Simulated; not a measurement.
```xyz
9
charge 1, multiplicity 1
C    -0.2985    1.0195   -1.1040
C     0.0872    1.6507   -0.1459
C     0.5092   -0.4866    0.1618
O    -0.5041   -1.1160    0.6530
H    -0.6955    0.5657   -1.9906
H     0.8760   -0.8821   -0.7805
H     1.2589   -0.0451    0.8153
H     0.4057    2.2685    0.6700
H    -0.6852   -0.9122    1.5832
```

What structure does this define?

Formula C3H5O(+). Judged by distances it falls into 2 fragments: C2H2, CH3O. Coordination, clear cases only: 2 C linear; 1 O bent.

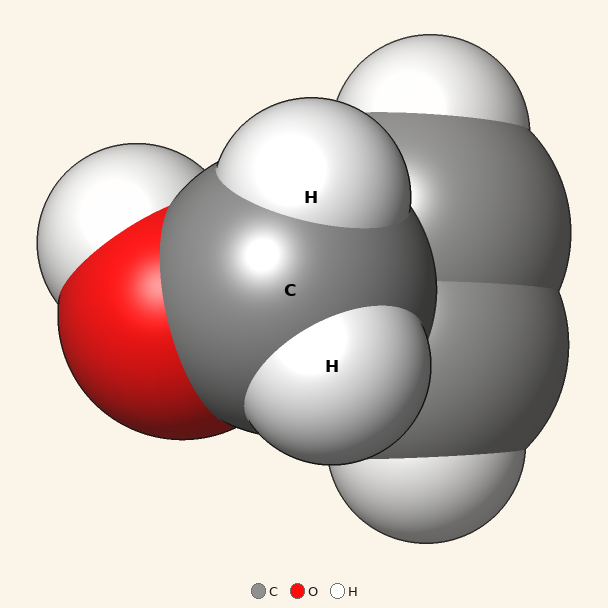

The picture comes from a calculation with the program.

Time and hardware: the B3LYP-D4/def2-TZVPP run behind this (9 atoms in its input) took 2.7 s (wall time) on 2 threads of Arm Neoverse V2. The host was shared with other jobs. The program was a development build.
